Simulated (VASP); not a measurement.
**Line-ups at interfaces of Si**

How do the bands of Ge, 4 layers, Ge, 8 layers and Ge, 12 layers, strained to Si, line up with those of Si?

Main program and level: VASP 6.6.1; LDA; plane waves and PAW (Si), in the first sound run; inputs show where later runs differ.

## Step 1: Set-up

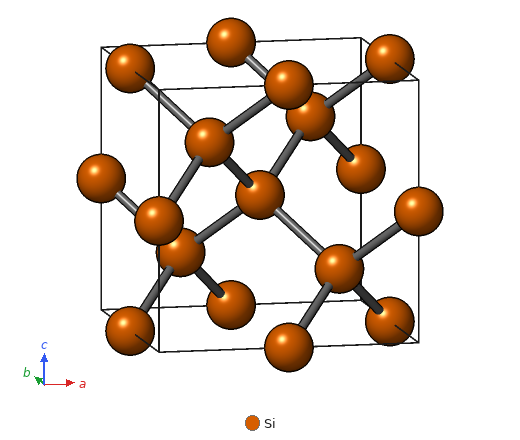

Start, viewed slightly off an axis; silicon orange. This picture shows the conventional cell, with its axes. Some periodic images of atoms are drawn too.

As a file:

```cif
data_structure
_symmetry_space_group_name_H-M 'Fd-3m:1'
_symmetry_Int_Tables_number 227
_cell_length_a 5.4310
_cell_length_b 5.4310
_cell_length_c 5.4310
_cell_angle_alpha 90.000
_cell_angle_beta 90.000
_cell_angle_gamma 90.000
_cell_volume 160.19
loop_
_atom_site_label
_atom_site_type_symbol
_atom_site_symmetry_multiplicity
_atom_site_Wyckoff_symbol
_atom_site_fract_x
_atom_site_fract_y
_atom_site_fract_z
_atom_site_occupancy
Si1 Si 8 b 0.00000 0.50000 0.00000 1
```

## Step 2: Relax the substrate crystal, LDA

The substrate sets the in-plane lattice.

This step took 2 runs in a row; the last is shown.

Level: LDA; plane waves and PAW (Si).

INCAR

```
SYSTEM = Si
PREC = Accurate
ENCUT = 420
EDIFF = 1E-07
NELM = 120
ISMEAR = 0
SIGMA = 0.02
LREAL = .FALSE.
ALGO = Normal
GGA = CA
NBANDS = 14
LASPH = .TRUE.
LORBIT = 11
LWAVE = .FALSE.
LCHARG = .FALSE.
KPAR = 16
IBRION = 2
NSW = 40
ISIF = 3
EDIFFG = -0.005
POTIM = 0.4
```

POSCAR

```
Si
1.0
    3.8225565715      0.0000000000      0.0000000000
    0.0000000000      3.8225565715      0.0000000000
    0.0000000000      0.0000000000      5.3987380030
Si
4
Direct
    0.0000000000      0.0000000000      0.0000000000
    0.5000000000      0.0000000000      0.2500000000
    0.5000000000      0.5000000000      0.5000000000
    0.0000000000      0.5000000000      0.7500000000
```

KPOINTS

```
Automatic mesh
0
Gamma
7 7 5
0 0 0
```

The projector-augmented-wave data sets are Si (LDA family, release 64).

Launch:

```sh
$ mpirun -np 16 vasp_std
```

What it wrote:

```text
[banner, memory and clock lines left out]
running   16 mpi-ranks, on    1 nodes
[...]
|                                                                             |
|           W    W    AA    RRRRR   N    N  II  N    N   GGGG   !!!           |
|           W    W   A  A   R    R  NN   N  II  NN   N  G    G  !!!           |
|           W    W  A    A  R    R  N N  N  II  N N  N  G       !!!           |
|           W WW W  AAAAAA  RRRRR   N  N N  II  N  N N  G  GGG   !            |
|           WW  WW  A    A  R   R   N   NN  II  N   NN  G    G                |
|           W    W  A    A  R    R  N    N  II  N    N   GGGG   !!!           |
|                                                                             |
|     For optimal performance we recommend to set                             |
|       NCORE = 2 up to number-of-cores-per-socket                            |
|     NCORE specifies how many cores store one orbital (NPAR=cpu/NCORE).      |
|     This setting can greatly improve the performance of VASP for DFT.       |
[...]
|     Unfortunately you need to use the default for GW and RPA                |
|     calculations (for HF NCORE is supported but not extensively tested      |
|     yet).                                                                   |
|                                                                             |

 LDA part: xc-table for (Slater(with rela. corr.)+CA(PZ))
 , standard interpolation
 POSCAR, INCAR and KPOINTS ok, starting setup
[...]
entering main loop
       N       E                     dE             d eps       ncg     rms          rms(c)
DAV:   1     0.203795554371E+02    0.20380E+02   -0.52636E+03   840   0.772E+02
DAV:   2    -0.224471151467E+02   -0.42827E+02   -0.38950E+02  1150   0.119E+02
DAV:   3    -0.243506169167E+02   -0.19035E+01   -0.18861E+01  1122   0.241E+01
DAV:   4    -0.243753900305E+02   -0.24773E-01   -0.24768E-01   960   0.365E+00
[...]
DAV:  10    -0.238323041248E+02   -0.24887E-04   -0.61905E-05   996   0.481E-02    0.734E-02
DAV:  11    -0.238323050206E+02   -0.89589E-06   -0.33659E-06  1032   0.115E-02    0.159E-03
DAV:  12    -0.238323050260E+02   -0.53383E-08   -0.36982E-08   750   0.137E-03
   1 F= -.23832305E+02 E0= -.23832305E+02  d E =-.238323E+02
[...]
reached required accuracy - stopping structural energy minimisation
```

The job ended after 4.4 s (16 MPI ranks of Intel Xeon Platinum 8375C at 2.90GHz (Ice Lake), shared host; peak memory 2.5 GiB).

Lines that name or quote the potential files are left out of all logs, and their timing lines are given in words.

OUTCAR, selected parts (step 2):

```text
  Total       -0.0135789     -0.0135789     -0.0140341      0.0000000      0.0000000     -0.0000000
  in kB       -0.2757879     -0.2757879     -0.2850320      0.0000000      0.0000000     -0.0000000
  external PRESSURE =      -0.2788693 kB  Pullay stress =       0.0000000 kB

 POSITION                                       TOTAL-FORCE (eV/Angst)
 -----------------------------------------------------------------------------------
      0.00000      0.00000      0.00000        -0.000000     -0.000000     -0.000000
      1.91128      0.00000      1.34968         0.000000      0.000000     -0.000000
      1.91128      1.91128      2.69937        -0.000000     -0.000000      0.000000
      0.00000      1.91128      4.04905         0.000000      0.000000     -0.000000
 -----------------------------------------------------------------------------------
    total drift:                               -0.000000      0.000000      0.000000

  FREE ENERGIE OF THE ION-ELECTRON SYSTEM (eV)
  ---------------------------------------------------
  free  energy   TOTEN  =       -23.8323050260 eV

  energy  without entropy=      -23.8323050260  energy(sigma->0) =      -23.83230503

 reached required accuracy - stopping structural energy minimisation

[... 3 further parts left out ...]
[key lines of the parts left out:]
E-fermi :   6.0687
```

This run gave:

```
energy(sigma→0) of the program : -23.8323 eV
stress, compression positive   : xx, yy, zz -0.03, -0.03, -0.03 GPa
volume                         : 78.886 Å³
ionic steps                    : 1
```

## Step 3: Bulk band edges, LDA

A bulk run places the substrate's levels against the mean potential at its cores.

Level: LDA; plane waves and PAW (Si).

INCAR

```
SYSTEM = Si
PREC = Accurate
ENCUT = 420
EDIFF = 1E-06
NELM = 100
ISMEAR = 0
SIGMA = 0.02
LREAL = .FALSE.
ALGO = Normal
GGA = CA
NBANDS = 13
LASPH = .TRUE.
LWAVE = .FALSE.
LCHARG = .FALSE.
KPAR = 16
```

POSCAR is that of step 2.

KPOINTS is that of step 2.

KPOINTS_OPT

```
Line mode
6
Line-mode
Reciprocal
  0.00000000   0.00000000  -0.35000000
  0.00000000   0.00000000  -0.05000000

  0.32500000   0.32500000   0.00000000
  0.49500000   0.49500000   0.00000000

  0.49500000   0.00000000   0.49500000
  0.00000000   0.49500000   0.49500000
```

Launch:

```sh
$ mpirun -np 16 vasp_std
```

What it wrote:

```text
[banner, memory and clock lines left out]
running   16 mpi-ranks, on    1 nodes
[...]
[... a notice as in an earlier step ...]

 LDA part: xc-table for (Slater(with rela. corr.)+CA(PZ))
 , standard interpolation
 POSCAR, INCAR and KPOINTS ok, starting setup
[...]
entering main loop
       N       E                     dE             d eps       ncg     rms          rms(c)
DAV:   1     0.231685387934E+02    0.23169E+02   -0.53023E+03   780   0.827E+02
DAV:   2    -0.222784986582E+02   -0.45447E+02   -0.41011E+02  1046   0.125E+02
DAV:   3    -0.243434561467E+02   -0.20650E+01   -0.20441E+01  1035   0.266E+01
DAV:   4    -0.243751721322E+02   -0.31716E-01   -0.31698E-01   971   0.427E+00
[...]
DAV:   9    -0.238322796997E+02    0.80788E-04   -0.73495E-04  1020   0.167E-01    0.789E-02
DAV:  10    -0.238323041739E+02   -0.24474E-04   -0.63790E-05   965   0.520E-02    0.720E-02
DAV:  11    -0.238323050196E+02   -0.84569E-06   -0.30556E-06   967   0.119E-02
   1 F= -.23832305E+02 E0= -.23832305E+02  d E =-.320908E-21
 Start KPOINTS_OPT (optional k-point list driver)
k-point batch [1-18\18]
       N       E                     dE             ncg
DAV:   1     0.130793801823E+04   -0.47384E+04      468
DAV:   2     0.553861813784E+03   -0.75408E+03      620
DAV:   3     0.519999932278E+03   -0.33862E+02      601
DAV:   4     0.519467195863E+03   -0.53274E+00      571
DAV:   5     0.519449049654E+03   -0.18146E-01      635
DAV:   6     0.519448599128E+03   -0.45053E-03      597
DAV:   7     0.519448592586E+03   -0.65420E-05      565
DAV:   8     0.519448592330E+03   -0.25639E-06      444
```

Run time: 6.4 s. Hardware: 16 MPI ranks; peak memory 2.5 GiB; 60 s of CPU time.

Parts of OUTCAR (step 3):

```text
  LATTYP: Found a simple tetragonal cell.
 ALAT       =     3.8225565715
 C/A-ratio  =     1.4123369797

 Subroutine GETGRP returns: Found 16 space group operations
 (whereof  8 operations were pure point group operations)

The static configuration has the point symmetry D_2d.
 The point group associated with its full space group is D_4h.

 Found     30 irreducible k-points:

   k-points           NKPTS =     30   k-points in BZ     NKDIM =     30   number of bands    NBANDS=     13

   dimension x,y,z NGX =    28 NGY =   28 NGZ =   36
   dimension x,y,z NGXF=    56 NGYF=   56 NGZF=   72

   ENCUT  =  420.0 eV  30.87 Ry    5.56 a.u.   6.39  6.39  9.02*2*pi/ulx,y,z

   NELECT =      16.0000    total number of electrons

 E-fermi :   6.0573

 k-point     1 :       0.0000    0.0000    0.0000
  band No.  band energies     occupation
    ...
      4       3.0263      2.00000
      5       3.0263      2.00000
      6       5.9227      2.00000
      7       5.9227      2.00000
      8       5.9316      2.00000
      9       6.4932      0.00000
     10       6.4932      0.00000
     11       8.4524      0.00000
     12       8.4576      0.00000
     13       8.4576      0.00000

 k-point     2 :       0.1429    0.0000    0.0000
  band No.  band energies     occupation
    ...
      4       2.1743      2.00000
      5       3.1706      2.00000
      6       4.6379      2.00000
      7       5.2472      2.00000
      8       5.8385      2.00000
      9       6.6613      0.00000
     10       7.9540      0.00000
     11       8.6419      0.00000
     12       8.7632      0.00000
     13       8.7942      0.00000

  Total       -0.0132004     -0.0132004     -0.0136532      0.0000000      0.0000000      0.0000000
  in kB       -0.2680997     -0.2680997     -0.2772961      0.0000000      0.0000000      0.0000000
  external PRESSURE =      -0.2711652 kB  Pullay stress =       0.0000000 kB

 POSITION                                       TOTAL-FORCE (eV/Angst)
 -----------------------------------------------------------------------------------
      0.00000      0.00000      0.00000        -0.000000      0.000000      0.000000
      1.91128      0.00000      1.34968        -0.000000      0.000000      0.000000
      1.91128      1.91128      2.69937         0.000000     -0.000000     -0.000000
      0.00000      1.91128      4.04905         0.000000     -0.000000      0.000000
 -----------------------------------------------------------------------------------
    total drift:                               -0.000000      0.000000      0.000000

  FREE ENERGIE OF THE ION-ELECTRON SYSTEM (eV)
  ---------------------------------------------------
  free  energy   TOTEN  =       -23.8323050196 eV

  energy  without entropy=      -23.8323050196  energy(sigma->0) =      -23.83230502

[... 1 part as in an earlier step ...]

[... 7 further parts left out ...]
```

Numbers from this step:

```
energy(sigma→0) of the program : -23.8323 eV
stress, compression positive   : xx, yy, zz -0.03, -0.03, -0.03 GPa
```

The run ends at a pressure of -0.03 GPa.

## Step 4: Bulk band edges, HSE06

At this level only the shift of the substrate's edges against the mean potential of the cell is used.

Level: HSE06; plane waves and PAW (Si).

INCAR

```
SYSTEM = Si
PREC = Accurate
ENCUT = 420
EDIFF = 1E-06
NELM = 100
ISMEAR = 0
SIGMA = 0.02
LREAL = .FALSE.
ALGO = Normal
LHFCALC = .TRUE.
AEXX = 0.25
GGA = PE
HFSCREEN = 0.2
LASPH = .TRUE.
NBANDS = 13
PRECFOCK = Fast
LWAVE = .FALSE.
LCHARG = .FALSE.
KPAR = 4
```

POSCAR is that of step 3.

KPOINTS

```
Automatic mesh
0
Gamma
4 4 3
0 0 0
```

KPOINTS_OPT is that of step 3.

Launch:

```sh
$ mpirun -np 16 vasp_std
```

What it wrote:

```text
[banner, memory and clock lines left out]
running   16 mpi-ranks, on    1 nodes
[...]
[... a notice as in an earlier step ...]

|                                                                             |
|               ----> ADVICE to this user running VASP <----                  |
|                                                                             |
|     You enforced a specific xc type in the INCAR file but a different       |
|     [... a line on the potential file left out ...]
|     I HOPE YOU KNOW WHAT YOU ARE DOING!                                     |
|                                                                             |

 LDA part: xc-table for (Slater+PW92), standard interpolation
|                                                                             |
|           W    W    AA    RRRRR   N    N  II  N    N   GGGG   !!!           |
|           W    W   A  A   R    R  NN   N  II  NN   N  G    G  !!!           |
|           W    W  A    A  R    R  N N  N  II  N N  N  G       !!!           |
[...]
DAV:   9    -0.252217368553E+02    0.41205E-05   -0.23823E-06   464   0.839E-03    0.113E-01
DAV:  10    -0.252217359235E+02    0.93176E-06   -0.93454E-07   360   0.551E-03
   1 F= -.25221736E+02 E0= -.25221736E+02  d E =-.618063E-22
 Start KPOINTS_OPT (optional k-point list driver)
k-point batch [1-12\18]
       N       E                     dE             ncg
DAV:   1     0.592099015242E+03   -0.29286E+04      384
DAV:   2     0.103807090040E+03   -0.48829E+03      504
DAV:   3     0.647317515553E+02   -0.39075E+02      504
DAV:   4     0.642263177349E+02   -0.50543E+00      536
DAV:   5     0.642196229898E+02   -0.66947E-02      512
DAV:   6     0.642195191120E+02   -0.10388E-03      504
DAV:   7     0.642195170839E+02   -0.20280E-05      440
DAV:   8     0.642195169751E+02   -0.10879E-06      400
k-point batch [13-18\18]
       N       E                     dE             ncg
DAV:   1     0.316601395939E+04   -0.22109E+04      192
DAV:   2     0.292023751076E+04   -0.24578E+03      280
DAV:   3     0.289853949450E+04   -0.21698E+02      224
DAV:   4     0.289829172635E+04   -0.24777E+00      256
DAV:   5     0.289828881896E+04   -0.29074E-02      240
DAV:   6     0.289828876896E+04   -0.50004E-04      240
DAV:   7     0.289828876796E+04   -0.10026E-05      208
DAV:   8     0.289828876791E+04   -0.48560E-07      192
```

The job ended after 46 s (16 MPI ranks; peak memory 3.6 GiB; 8.7 min of CPU time).

OUTCAR, selected parts (step 4):

```text
 POSITION                                       TOTAL-FORCE (eV/Angst)
 -----------------------------------------------------------------------------------
      0.00000      0.00000      0.00000        -0.000000      0.000000      0.000000
      1.91128      0.00000      1.34968         0.000000      0.000000      0.000000
      1.91128      1.91128      2.69937         0.000000     -0.000000      0.000000
      0.00000      1.91128      4.04905        -0.000000     -0.000000      0.000000
 -----------------------------------------------------------------------------------
    total drift:                                0.000009      0.000000     -0.000000

  FREE ENERGIE OF THE ION-ELECTRON SYSTEM (eV)
  ---------------------------------------------------
  free  energy   TOTEN  =       -25.2217359235 eV

  energy  without entropy=      -25.2217359235  energy(sigma->0) =      -25.22173592

[... 1 part as in an earlier step ...]

[... 2 further parts left out ...]
[key lines of the parts left out:]
E-fermi :   5.8614
```

Numbers from this step:

```
energy(sigma→0) of the program : -25.2217 eV
```

## Step 5: Relax the partner on the substrate's cell, LDA

One member in full, Ge, 12 layers: held to the substrate's in-plane cell, its height is moved until the normal stress is near zero, five times at most.

This step took 3 runs, each at a new trial strain with the atoms of the one before; the last is shown.

Level: LDA; plane waves and PAW (Ge_d).

System, named by how it was started: Ge. Symmetry: I4_1/amd, No. 141, tetragonal system. Conventional cell: a = 3.823 Å, b = 3.823 Å, c = 5.769 Å, α = 90.00°, β = 90.00°, γ = 90.00°. Nearest to Ge lie 4 Ge at 2.39 Å.

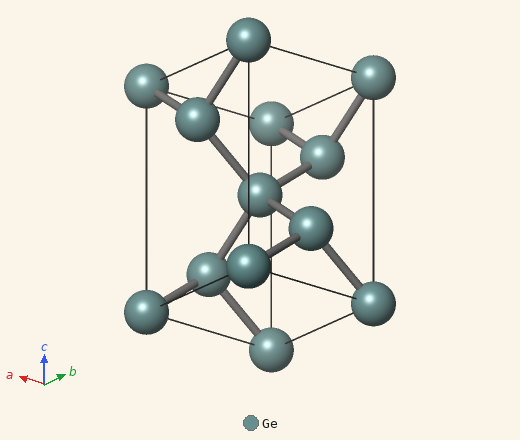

The cell at the end of this step (germanium teal). Some periodic images of atoms are drawn too.

INCAR

```
SYSTEM = Ge
PREC = Accurate
ENCUT = 420
EDIFF = 1E-07
NELM = 120
ISMEAR = 0
SIGMA = 0.02
LREAL = .FALSE.
ALGO = Normal
GGA = CA
NBANDS = 34
LASPH = .TRUE.
LORBIT = 11
LWAVE = .FALSE.
LCHARG = .FALSE.
KPAR = 8
IBRION = 1
NSW = 25
ISIF = 2
EDIFFG = -0.004
POTIM = 0.3
```

POSCAR

```
Ge
1.0
    3.8225565720      0.0000000000      0.0000000000
    0.0000000000      3.8225565720      0.0000000000
    0.0000000000      0.0000000000      5.7685387590
Ge
4
Direct
    0.0000000000      0.0000000000      0.0000000000
    0.5000000000      0.0000000000      0.2500000000
    0.5000000000      0.5000000000      0.5000000000
    0.0000000000      0.5000000000      0.7500000000
```

KPOINTS

```
Automatic mesh
0
Gamma
7 7 5
0 0 0
```

Potentials, in the order of the species: Ge_d (LDA family, release 64).

Launch:

```sh
$ mpirun -np 8 vasp_std
```

What it wrote:

```text
[banner, memory and clock lines left out]
running    8 mpi-ranks, on    1 nodes
[...]
[... a notice as in an earlier step ...]

 LDA part: xc-table for (Slater(with rela. corr.)+CA(PZ))
 , standard interpolation
 POSCAR, INCAR and KPOINTS ok, starting setup
[...]
entering main loop
       N       E                     dE             d eps       ncg     rms          rms(c)
DAV:   1     0.445652297823E+03    0.44565E+03   -0.25755E+04  2348   0.410E+03
DAV:   2     0.539448702270E+02   -0.39171E+03   -0.38369E+03  2040   0.738E+02
DAV:   3    -0.174411128258E+02   -0.71386E+02   -0.70809E+02  2198   0.198E+02
DAV:   4    -0.209816172070E+02   -0.35405E+01   -0.35313E+01  2370   0.527E+01
[...]
DAV:  11    -0.206359929794E+02    0.19416E-05   -0.45392E-06  2192   0.199E-02    0.295E-03
DAV:  12    -0.206359928269E+02    0.15246E-06   -0.64342E-07  1970   0.711E-03    0.118E-03
DAV:  13    -0.206359928247E+02    0.21828E-08   -0.40067E-08  1178   0.216E-03
   1 F= -.20635993E+02 E0= -.20635867E+02  d E =-.206360E+02
 BRION: g(F)=  0.382E-58 g(S)=  0.000E+00
 reached required accuracy - stopping structural energy minimisation
```

Elapsed: 15 s, on 8 MPI ranks; peak memory 1.3 GiB; 74 s of CPU time.

From OUTCAR (step 5):

```text
  Total        3.0953605      3.0953605      0.0053603      0.0000000      0.0000000      0.0000000
  in kB       58.8366800     58.8366800      0.1018884      0.0000000      0.0000000      0.0000000
  external PRESSURE =      39.2584161 kB  Pullay stress =       0.0000000 kB

 POSITION                                       TOTAL-FORCE (eV/Angst)
 -----------------------------------------------------------------------------------
      0.00000      0.00000      0.00000        -0.000000     -0.000000     -0.000000
      1.91128      0.00000      1.44213        -0.000000     -0.000000     -0.000000
      1.91128      1.91128      2.88427         0.000000      0.000000     -0.000000
      0.00000      1.91128      4.32640        -0.000000      0.000000      0.000000
 -----------------------------------------------------------------------------------
    total drift:                                0.000000      0.000000      0.000000

  FREE ENERGIE OF THE ION-ELECTRON SYSTEM (eV)
  ---------------------------------------------------
  free  energy   TOTEN  =       -20.6359928247 eV

  energy  without entropy=      -20.6357411939  energy(sigma->0) =      -20.63586701

[... 1 part as in an earlier step ...]

[... 3 further parts left out ...]
[key lines of the parts left out:]
E-fermi :   5.6350
```

Read from the output:

| Quantity | Value |
| --- | --- |
| energy(sigma→0) of the program | -20.6359 eV |
| stress, compression positive | xx, yy, zz 5.88, 5.88, 0.01 GPa |
| ionic steps | 1 |

(Continued in part 2 of 3.)

[Lines on the potential files, build, host, timing and source positions are cut from VASP's logs without a mark.]

[Logs are printed without paths, hosts, clocks, repeated set-up lines and the standing remarks that a program may print on its own settings, such as how far it seeks lower states.]

[Hosts, paths, dates, database ids (printed as entryN), source tags and the programs' standing remarks are cut or masked in the printed files.]

[In band tables of VASP the shares of atoms and orbitals are scaled to a sum of 1 inside the atoms' spheres.]
